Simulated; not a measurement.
## The H-SiC-F chair bilayer (AA) between two gates

How do the bands of the H-SiC-F chair bilayer (AA) follow a displacement field between two gates?

Method: plane-wave DFT, LDA, built-in PAW.

**1. The structure**

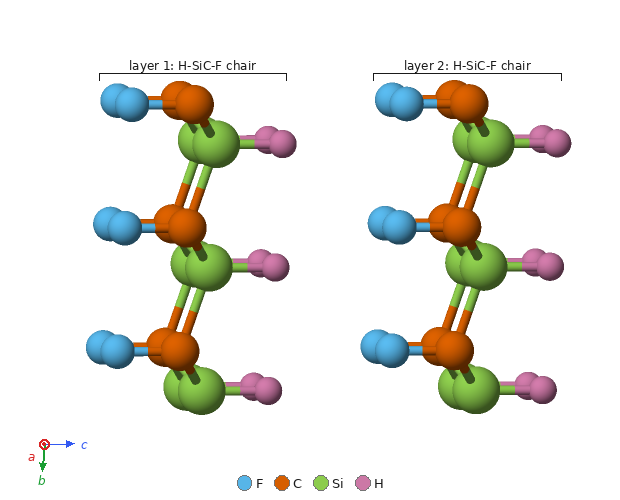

The cell as given, from the side, with the c axis across the page (fluorine blue, carbon orange, silicon green, hydrogen pink). 2×3×1 cells are drawn.

The cell holds 8 atoms: 2 F, 2 C, 2 Si and 2 H. Cell: a = 3.086 Å, b = 3.086 Å, c = 49.447 Å, α = 90.0°, β = 90.0°, γ = 120.0°. Regions: layer 1: H-SiC-F chair, 4 atoms (1 F, 1 C, 1 Si and 1 H); layer 2: H-SiC-F chair, 4 atoms (1 F, 1 C, 1 Si and 1 H). Vacuum lies along c.

**2. Relaxing the slab**

The starting cell is a guess, so the in-plane lattice and the atoms are relaxed first, with the slab cut off from its images along the normal.

The input, input.yaml:

```yaml
crystal:
  lattice:
    - [3.0855, 0.0, 0.0]
    - [-1.54275, 2.6721213834, 0.0]
    - [0.0, 0.0, 49.4466666688]
  atoms:
    - { symbol: F, position: [0.6666666667, 0.3333333333, 0.4064985843] }
    - { symbol: C, position: [0.6666666667, 0.3333333333, 0.4333962518] }
    - { symbol: Si, position: [0.3333333333, 0.6666666667, 0.4460024268] }
    - { symbol: H, position: [0.3333333333, 0.6666666667, 0.4747202373] }
    - { symbol: F, position: [0.6666666667, 0.3333333333, 0.5252797627] }
    - { symbol: C, position: [0.6666666667, 0.3333333333, 0.5521774302] }
    - { symbol: Si, position: [0.3333333333, 0.6666666667, 0.5647836052] }
    - { symbol: H, position: [0.3333333333, 0.6666666667, 0.5935014157] }
  periodic: [true, true, false]
kpoints:
  mp_grid: { grid: [12, 12, 1] }
hamiltonian:
  xc: lda
scf:
  occupations: { method: fermi_dirac, width: 0.05 }
  convergence: { dr2_threshold: 1.0e-09 }
relax:
  f_tol: 0.004
  max_steps: 90
  cell: {}
output:
  write_potential: true
  write_density: true
  volumetric_format: npy
```

The run is started by

```
$ dft run input.yaml --threads 4 --pin off --max-ram 6144MiB --backend cpu --events-out ev --progress --plain --runs-dir out
```

Numbers of over 12 decimals in the logs are rounded to 6 here.

Output:

```text
Warning: relax.cell: scf.convergence.dr2_threshold = 1e-9 eV is looser than the 2.15962793847e-10 eV advised for a relaxation that steers and ends on the stress (1e-10 eV for each atom of the cell: 8, times the square of relax.cell.stress_2d_tol = 0.05 N/m over 19.2 Å (the atoms' height at the walk's start and 5 Å past either face), 2.598e-2 GPa, over a crystal's default 0.05). What an SCF threshold leaves in a stress goes as its square root, and in the free energy as the threshold itself, and one threshold admits the most on a small cell: [figures from the program's tests cut] Set scf.convergence.dr2_threshold to 2.15962793847e-10 eV or tighter. [rest of the remark cut]
Engine: dft, x86_64-unknown-linux-gnu
Pseudopotentials: kind: paw
Pseudopotential: F, paw, valence charge 7, recommended cutoff 420 eV (normal), F.paw
Pseudopotential: C, paw, valence charge 4, recommended cutoff 420 eV (normal), C.paw
Pseudopotential: Si, paw, valence charge 4, recommended cutoff 420 eV (normal), Si.paw
Pseudopotential: H, paw, valence charge 1, recommended cutoff 420 eV (normal), H.paw
Functional definition: SPW92
  exchange = slater_x
  correlation = pw_c
Crystal: 8 atoms, lattice volume = 407.679 Å³
Basis set: ecut = 420 eV, 7917 PW (Γ)
Bands: 24, of which v1, the nominal top of the filled ones, is band 16 counted from 1 (15 counted from 0)
Symmetry: 6 space group operations
Space group: P3m1 (ITA 156), of the structure as read, at distance tolerance 7.4e-5 Å
k-points: 19 of 144 (time reversal used)
Non-local potential: F, projectors of the file, l = 0: 2, l = 1: 2, l = 2: 1
Non-local potential: C, projectors of the file, l = 0: 2, l = 1: 2, l = 2: 1
Non-local potential: Si, projectors of the file, l = 0: 2, l = 1: 2, l = 2: 2
Non-local potential: H, projectors of the file, l = 0: 2, l = 1: 1
PAW form: soft (Blöchl's): semilocal exchange-correlation on the pseudo side does not see the compensation charge
PAW frozen core: F, regenerated for the run's functional, and the local potential with it (the file was generated under x = pbe(κ = 0.804, μ = 0.219515), c = pbe(β = 0.066725))
PAW frozen core: C, regenerated for the run's functional, and the local potential with it (the file was generated under x = pbe(κ = 0.804, μ = 0.219515), c = pbe(β = 0.066725))
PAW frozen core: Si, regenerated for the run's functional, and the local potential with it (the file was generated under x = pbe(κ = 0.804, μ = 0.219515), c = pbe(β = 0.066725))
PAW one-centre angular grid: F, 110 points (default); XC on 64 Gauss nodes
PAW one-centre angular grid: C, 110 points (default); XC on 64 Gauss nodes
PAW one-centre angular grid: Si, 110 points (default); XC on 64 Gauss nodes
PAW one-centre angular grid: H, 110 points (default); XC on 64 Gauss nodes
Initial density: superposition of atomic densities (neutral atoms: chi_scale 0, normalization atom), corrected by the library's trained network
Initial wavefunctions: pseudopotential atomic-orbital guess
Functional: x = slater, c = lda
SCF iter   1: F=—  HF=-3319.128665 eV  |F-HF|=—  |Δ(HF+E_count)|=         —  Δρ=5.08e-3  dr2=3.81e-1  ethr=1.77e-3  ⟨swp⟩=13.7  Hψ=4115  notcnv=0  defer=10
preconditioner: auto → Resta (q_TF=auto, 1.785 Å⁻¹)  ε∞=1.6  [insulator: Δε(μ)=1.988 eV  Ē_g=12.095 eV  σ=0.050 eV  W_gap=1.00  n_scr=28 (ndim 8)  ℏωp=9.7 eV  f_vac=0.758  D(μ)=0.00/eV (n_scr^D=0)  ε∞_Penn≈1.6  vacuum switching on, ρ_ref=1.1e-2 e/Å³]
SCF iter   2: F=—  HF=-3319.041162 eV  |F-HF|=—  |Δ(HF+E_count)|=   8.75e-2  Δρ=4.56e-3  dr2=1.04e-1  ethr=1.19e-3  ⟨swp⟩=4.1  Hψ=1068  notcnv=0  defer=50
SCF iter   3: F=—  HF=-3319.021812 eV  |F-HF|=—  |Δ(HF+E_count)|=   1.93e-2  Δρ=1.44e-3  dr2=1.46e-2  ethr=3.25e-4  ⟨swp⟩=4.6  Hψ=1179  notcnv=0  defer=52
SCF iter   4: F=—  HF=-3319.017797 eV  |F-HF|=—  |Δ(HF+E_count)|=   4.01e-3  Δρ=6.06e-4  dr2=1.55e-3  ethr=4.57e-5  ⟨swp⟩=2.7  Hψ=763  notcnv=0  defer=53
SCF iter   5: F=—  HF=-3319.017350 eV  |F-HF|=—  |Δ(HF+E_count)|=   4.48e-4  Δρ=1.47e-4  dr2=8.40e-5  ethr=4.85e-6  ⟨swp⟩=3.4  Hψ=1122  notcnv=0  defer=52
SCF iter   6: F=—  HF=-3319.017354 eV  |F-HF|=—  |Δ(HF+E_count)|=   4.02e-6  Δρ=7.81e-5  dr2=2.75e-5  ethr=2.62e-7  ⟨swp⟩=2.8  Hψ=808  notcnv=0  defer=52
SCF iter   7: F=—  HF=-3319.017353 eV  |F-HF|=—  |Δ(HF+E_count)|=   9.80e-7  Δρ=1.66e-5  dr2=9.92e-7  ethr=8.60e-8  ⟨swp⟩=3.4  Hψ=808  notcnv=0  defer=52
SCF iter   8: F=—  HF=-3319.017370 eV  |F-HF|=—  |Δ(HF+E_count)|=   1.77e-5  Δρ=6.24e-6  dr2=9.60e-8  ethr=3.10e-9  ⟨swp⟩=3.0  Hψ=793  notcnv=0  defer=52
SCF iter   9: F=—  HF=-3319.017370 eV  |F-HF|=—  |Δ(HF+E_count)|=   4.48e-8  Δρ=1.31e-6  dr2=5.49e-9  ethr=3.00e-10  ⟨swp⟩=2.9  Hψ=844  notcnv=0  defer=52
SCF iter  10: F=-3319.017370 eV  HF=-3319.017370 eV  |F-HF|=2.28e-10  |Δ(HF+E_count)|=   2.02e-9  Δρ=3.32e-7  dr2=2.65e-10  ethr=3.13e-12  ⟨swp⟩=12.2  Hψ=3455  notcnv=0
SCF 1 converged in 10 iterations: F = -3319.017370 eV  dr2 = 2.65e-10
  greatest PAW one-centre occupation: 0.928 electrons in one spin orbital (limit 2), on the F atom at site 4 (counted from 0), in its partial waves of l = 0
relax step   1: F+E_penalty+E_count = -3319.01737049 eV  Δ(F+E_penalty+E_count) = +0.000e0 eV  max|allowed force component| = 2.760e0 eV/Å  Δτ_max = 0.0000 Å  P = +2.137 N/m  Ω = 407.679 Å³  fix = [c, alpha, beta]  reactions: c +0.000 N/m  (10 SCF iters, accepted)
Crystal: 8 atoms, lattice volume = 409.439 Å³
Basis set: ecut = 420 eV, 7953 PW (Γ)
Initial density: handed on by an earlier stage of this run
Initial wavefunctions: those handed on with the density
iter 1 solved again at ethr=1.92e-3 eV; its pass at ethr=3.10e-3 eV (dr2=6.15e-1 eV) is discarded
SCF iter   1: F=—  HF=-3319.430467 eV  |F-HF|=—  |Δ(HF+E_count)|=         —  Δρ=2.18e-2  dr2=6.32e-1  ethr=1.92e-3  ⟨swp⟩=2.0  Hψ=3528  notcnv=0
preconditioner: auto → Resta (q_TF=auto, 1.784 Å⁻¹)  ε∞=1.7  [insulator: Δε(μ)=0.402 eV  Ē_g=11.351 eV  σ=0.050 eV  W_gap=0.96  n_scr=28 (ndim 8)  ℏωp=9.7 eV  f_vac=0.764  D(μ)=0.02/eV (n_scr^D=0)  ε∞_Penn≈1.7  vacuum switching on, ρ_ref=9.3e-3 e/Å³]
SCF iter   2: F=—  HF=-3319.280095 eV  |F-HF|=—  |Δ(HF+E_count)|=   1.50e-1  Δρ=9.26e-3  dr2=9.87e-2  ethr=1.92e-3  ⟨swp⟩=4.3  Hψ=1425  notcnv=0  defer=17
preconditioner: auto → LDOS  [insulator: Δε(μ)=0.288 eV  Ē_g=11.128 eV  σ=0.050 eV  W_gap=0.88  n_scr=28 (ndim 8)  ℏωp=9.7 eV  f_vac=0.764  D(μ)=0.05/eV (n_scr^D=2)  ε∞_Penn≈1.8  β→1.0]
SCF iter   3: F=—  HF=-3319.285833 eV  |F-HF|=—  |Δ(HF+E_count)|=   5.74e-3  Δρ=3.17e-3  dr2=9.76e-2  ethr=3.08e-4  ⟨swp⟩=4.8  Hψ=1237  notcnv=0  defer=45
[...]
relax step   4: F+E_penalty+E_count = -3319.33035351 eV  Δ(F+E_penalty+E_count) = -4.165e-3 eV  max|allowed force component| = 1.058e-1 eV/Å  Δτ_max = 0.0490 Å  P = -0.501 N/m  Ω = 414.269 Å³  energy of the carried Pulay correction = -6.301e-3 eV  fix = [c, alpha, beta]  reactions: c -0.000 N/m  (9 SCF iters, accepted)
[...]
relax step   5: F+E_penalty+E_count = -3319.33187247 eV  Δ(F+E_penalty+E_count) = -1.519e-3 eV  max|allowed force component| = 1.354e-2 eV/Å  Δτ_max = 0.0040 Å  P = -0.098 N/m  Ω = 413.344 Å³  energy of the carried Pulay correction = -5.423e-3 eV  fix = [c, alpha, beta]  reactions: c -0.000 N/m  (8 SCF iters, accepted)
[...]
relax step   6: F+E_penalty+E_count = -3319.33203935 eV  Δ(F+E_penalty+E_count) = -1.669e-4 eV  max|allowed force component| = 5.006e-3 eV/Å  Δτ_max = 0.0033 Å  P = -0.017 N/m  Ω = 413.198 Å³  energy of the carried Pulay correction = -5.284e-3 eV  fix = [c, alpha, beta]  reactions: c -0.000 N/m  (8 SCF iters, accepted)
[...]
relax step   7: F+E_penalty+E_count = -3319.33210606 eV  Δ(F+E_penalty+E_count) = -6.671e-5 eV  max|allowed force component| = 1.621e-3 eV/Å  Δτ_max = 0.0029 Å  P = +0.001 N/m  Ω = 413.133 Å³  energy of the carried Pulay correction = -5.222e-3 eV  fix = [c, alpha, beta]  reactions: c +0.000 N/m  (7 SCF iters, accepted)
[...]
relax step   8: F+E_penalty+E_count = -3319.33781668 eV  Δ(F+E_penalty+E_count) = -5.711e-3 eV  max|allowed force component| = 1.383e-3 eV/Å  Δτ_max = 0.0000 Å  P = +0.133 N/m  Ω = 413.133 Å³  fix = [c, alpha, beta]  reactions: c +0.000 N/m  stress off target by 1.33e-1 N/m on what of the cell is left free  SCF on the basis re-selected at this cell (its energy is not comparable with the rows above)  (6 SCF iters)
[...]
relax step   9: F+E_penalty+E_count = -3319.33749586 eV  Δ(F+E_penalty+E_count) = +3.208e-4 eV  max|allowed force component| = 9.209e-4 eV/Å  Δτ_max = 0.0006 Å  P = +0.001 N/m  Ω = 413.504 Å³  energy of the carried Pulay correction = -3.522e-4 eV  fix = [c, alpha, beta]  reactions: c +0.000 N/m  (7 SCF iters, accepted)
iter 1 solved again at ethr=4.30e-7 eV; its pass at ethr=3.10e-3 eV (dr2=1.38e-4 eV) is discarded
SCF iter   1: F=—  HF=-3319.337555 eV  |F-HF|=—  |Δ(HF+E_count)|=         —  Δρ=1.50e-5  dr2=3.35e-8  ethr=4.30e-7  ⟨swp⟩=5.5  Hψ=6034  notcnv=0
eigensolver tolerance schedule: the retry pair's looser diagonalisation over-reported the residual by 4113.22 of it (diagonalisation noise at 1.33 of the residual, at the tolerance the schedule requests for it); recorded, not acted on — ethr = c·dr2/N_el stays at c = 1.0e-1
preconditioner: auto → LDOS  [insulator: Δε(μ)=0.198 eV  Ē_g=11.107 eV  σ=0.050 eV  W_gap=0.73  n_scr=28 (ndim 8)  ℏωp=9.7 eV  f_vac=0.767  D(μ)=0.10/eV (n_scr^D=2)  ε∞_Penn≈1.8  β→1.0]
SCF iter   2: F=—  HF=-3319.337814 eV  |F-HF|=—  |Δ(HF+E_count)|=   2.59e-4  Δρ=3.57e-6  dr2=4.51e-8  ethr=1.05e-10  ⟨swp⟩=5.9  Hψ=1739  notcnv=0
SCF iter   3: F=—  HF=-3319.337814 eV  |F-HF|=—  |Δ(HF+E_count)|=   7.05e-9  Δρ=2.12e-6  dr2=1.96e-8  ethr=1.05e-10  ⟨swp⟩=2.1  Hψ=763  notcnv=0
SCF iter   4: F=—  HF=-3319.337814 eV  |F-HF|=—  |Δ(HF+E_count)|=   2.54e-7  Δρ=5.89e-7  dr2=1.55e-9  ethr=6.12e-11  ⟨swp⟩=3.3  Hψ=881  notcnv=0
SCF iter   5: F=-3319.337814 eV  HF=-3319.337814 eV  |F-HF|=3.80e-8  |Δ(HF+E_count)|=   2.15e-7  Δρ=1.51e-7  dr2=1.02e-10  ethr=3.13e-12  ⟨swp⟩=18.7  Hψ=4041  notcnv=0
SCF 10 converged in 5 iterations: F = -3319.337814 eV  dr2 = 1.02e-10
relax step  10: F+E_penalty+E_count = -3319.33781416 eV  Δ(F+E_penalty+E_count) = -3.183e-4 eV  max|allowed force component| = 9.676e-4 eV/Å  Δτ_max = 0.0000 Å  P = +0.004 N/m  Ω = 413.504 Å³  fix = [c, alpha, beta]  reactions: c +0.000 N/m  stress off target by 4.23e-3 N/m on what of the cell is left free  SCF on the basis re-selected at this cell (its energy is not comparable with the rows above)  (5 SCF iters)
basis re-selected at this cell: Δ(F+E_penalty+E_count) = -3.183e-4 eV, ΔP = +0.004 N/m vs the last step (what re-selecting the basis moved, of the pressure what is left beyond the Pulay correction that the steps carried, after the strain that the cell walked since its last selection, with what the two solves' SCF thresholds leave and, on support functions, any second-order correction that the steps lacked; it is no m [...]
WARN: The output density's exchange-correlation potential varies sharply where the density is thin. Do not read a vacuum level from v_tot or v_xc, or from such a field of the output density. On a cell that repeats whose density bears no net charge and no dipole along the vacuum's axis use v_es (v_loc + v_h of the components); under efield.dipole_correction with no amplitude use v_es + v_field, which holds any externa [...]
SCF converged after 5 iterations
Free energy (F): -3319.337814 eV
Harris-Foulkes:  -3319.337814 eV  (|F-HF|=3.80e-8)
Internal energy: -3319.336872 eV  (E = F + TS)
E sigma→0 (E₀):  -3319.337343 eV
Entropy (-TS):   -0.000942 eV (-0.118 meV/atom)
Fermi energy:    -5.162247 eV
--- Per-component energies (eV) ---
  E_band       = -460.128587
  E_kinetic    = 700.157640
  E_local      = -101432.224507  (includes V_loc(G=0)·N_el)
  E_nonlocal   = 264.008909
  E_hartree    = 50299.830515
  E_xc         = -377.645460
  E_vxc        = -436.555684  (∫ρ·V_xc dr)
  E_paw        = -1531.172199  (= ΣΔE_a)
  E_vpaw       = -155.177582  (= ΣTr[D̂ρ^β])
  E_aug_tail   = 0.001671  (compensation charges beyond the density's cutoff)
  E_ewald      = 48757.185729
  E_core_change = 0.520830  (= ΣΔE_core)
  E_smearing   = -0.000942  (= −TS)
  E_closure    = -0.000000  (closes the sum)
  Σ components = -3319.337814   (vs F -3319.337814, Δ=0.00e0)
--- Forces (eV/Å), atoms counted from 1 ---
  atom   1  F      0.00000000    -0.00000000    -0.00024662
  atom   2  C     -0.00000000     0.00000000    -0.00024577
  atom   3  Si    -0.00000000    -0.00000000     0.00100417
  atom   4  H      0.00000000    -0.00000000    -0.00048342
  atom   5  F     -0.00000000    -0.00000000    -0.00010002
  atom   6  C     -0.00000000     0.00000000     0.00003854
  atom   7  Si     0.00000000    -0.00000000     0.00075524
  atom   8  H      0.00000000    -0.00000000    -0.00042947
  max |Σ_I F_I| component: 2.93e-4 eV/Å
--- 2D stress c σ (N/m, compression-positive) ---
        0.004228      -0.000000       0.000000
        0.000000       0.004228      -0.000000
        0.000000      -0.000000       0.000000
  P = ½ c Tr σ = 0.0042 N/m
--- Band table (eV; the first three rows and the last of 19) ---
  k-point 0: bands = [... 12 lower, -7.6360, -7.6360, -5.2875, -5.2875, -5.0898, -3.0111, -2.6488, -2.2163, ... 4 higher]
  k-point 1: bands = [... 12 lower, -8.0708, -7.7537, -5.7233, -5.4051, -4.8285, -2.8579, -2.3686, -2.0718, ... 4 higher]
  k-point 2: bands = [... 12 lower, -8.9328, -8.0369, -6.6061, -5.6878, -4.3489, -2.6033, -1.9251, -1.6741, ... 4 higher]
  k-point 18: bands = [... 12 lower, -10.0078, -9.5100, -8.3632, -7.1872, -2.8908, -2.7467, -0.5916, -0.3109, ... 4 higher]
  the weakly bound empty levels are not read free of the cell's end (no_gap_told)
--- Relaxed structure (8 steps of the walk, 8 accepted, 2 SCFs on fresh bases) ---
  F+E_penalty+E_count = -3319.33781416 eV   max|allowed force component| = 9.676e-4 eV/Å   (the final SCF, on the basis selected at the relaxed cell)
  cell:  # Å, volume = 413.5043 Å³
    - [3.107465, 0, 0]
    - [-1.553732, 2.691143, 0]
    - [0, 0, 49.4466666688]
  atoms:
    - { symbol: F, position: [0.666667, 0.333333, 0.409963] }
    - { symbol: C, position: [0.666667, 0.333333, 0.438295] }
    - { symbol: Si, position: [0.333333, 0.666667, 0.450314] }
    - { symbol: H, position: [0.333333, 0.666667, 0.480680] }
    - { symbol: F, position: [0.666667, 0.333333, 0.519410] }
    - { symbol: C, position: [0.666667, 0.333333, 0.547810] }
    - { symbol: Si, position: [0.333333, 0.666667, 0.559766] }
    - { symbol: H, position: [0.333333, 0.666667, 0.590123] }
```

It took 38 s on 4 threads of Intel Xeon Platinum 8375C at 2.90GHz (Ice Lake), shared host; peak memory 0.77 GiB; 2.4 min of CPU time.

Step by step:

| step | energy less that of the first step (eV) | largest force component (eV/Å) | volume (Å³) |
| --- | --- | --- | --- |
| 1 | 0.0000 | 2.7597 | 407.68 |
| 2 | -0.2485 | 1.2997 | 409.44 |
| 3 | -0.3088 | 0.3661 | 414.48 |
| 4 | -0.3130 | 0.1058 | 414.27 |
| 5 | -0.3145 | 0.0135 | 413.34 |
| 6 | -0.3147 | 0.0050 | 413.20 |
| 7 | -0.3147 | 0.0016 | 413.13 |
| 8* | -0.3204 | 0.0014 | 413.13 |
| 9 | -0.3201 | 0.0009 | 413.50 |
| 10* | -0.3204 | 0.0010 | 413.50 |

Relaxation steps marked * repeat the geometry before them on a plane-wave basis chosen anew for their cell, so energy and pressure can jump there.

The run keeps the 6 symmetry operations that it works with, so distortions that break them were not tested.

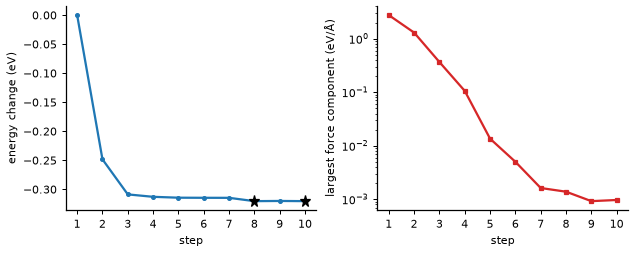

Energy and largest force along the relaxation. Stars mark steps on a basis chosen anew.

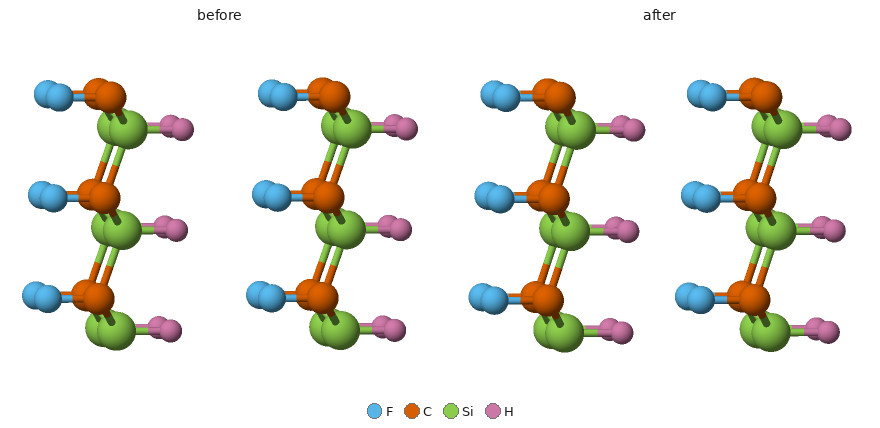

The structure before and after the relaxation, drawn at the same scale.

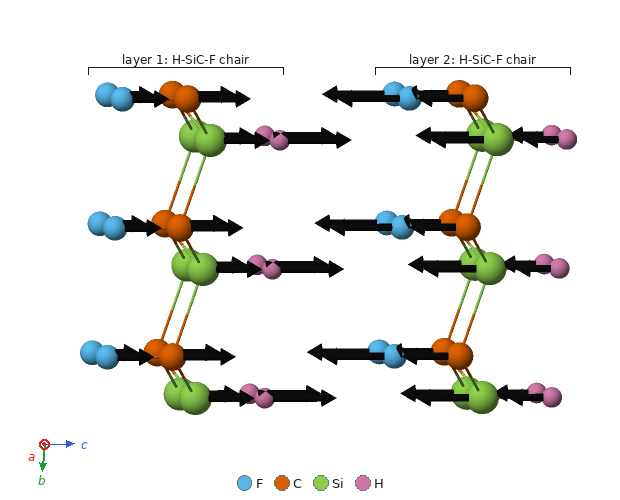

Displacements in the relaxation, exaggerated, measured against the changing cell; the longest in the cell stands for 0.29 Å. 2×3×1 cells are drawn.

| cell as run | before | after | change |
| --- | --- | --- | --- |
| a (Å) | 3.086 | 3.107 | +0.7 % |
| b (Å) | 3.086 | 3.107 | +0.7 % |

The atoms that moved most (Å, along periodic axes as changes of fractional coordinates times the final cell, across vacuum about the mean position):

| atom | dx | dy | dz | length |
| --- | --- | --- | --- | --- |
| H4 | 0.000 | 0.000 | 0.295 | 0.295 |
| F5 | 0.000 | 0.000 | -0.290 | 0.290 |
| Si7 | 0.000 | 0.000 | -0.248 | 0.248 |
| C2 | 0.000 | 0.000 | 0.242 | 0.242 |
| C6 | 0.000 | 0.000 | -0.216 | 0.216 |
| Si3 | 0.000 | 0.000 | 0.213 | 0.213 |
| F1 | 0.000 | 0.000 | 0.171 | 0.171 |
| H8 | 0.000 | 0.000 | -0.167 | 0.167 |

Numbers from this step:

- energy at zero smearing: -3319.3373 eV

The lattice constant a goes from 3.086 to 3.107 Å.

(Continued in part 2 of 3.)

[Logs are printed without paths, hosts, clocks, repeated set-up lines and the standing remarks that a program may print on its own settings, such as how far it seeks lower states.]

[Hosts, paths, dates, database ids (printed as entryN), source tags and the programs' standing remarks are cut or masked in the printed files.]

[Maps of the electrostatic potential energy from the program leave out the sawtooth potential of an applied field or a dipole correction, so their vacuum need not be flat; planar profiles and work functions include it.]
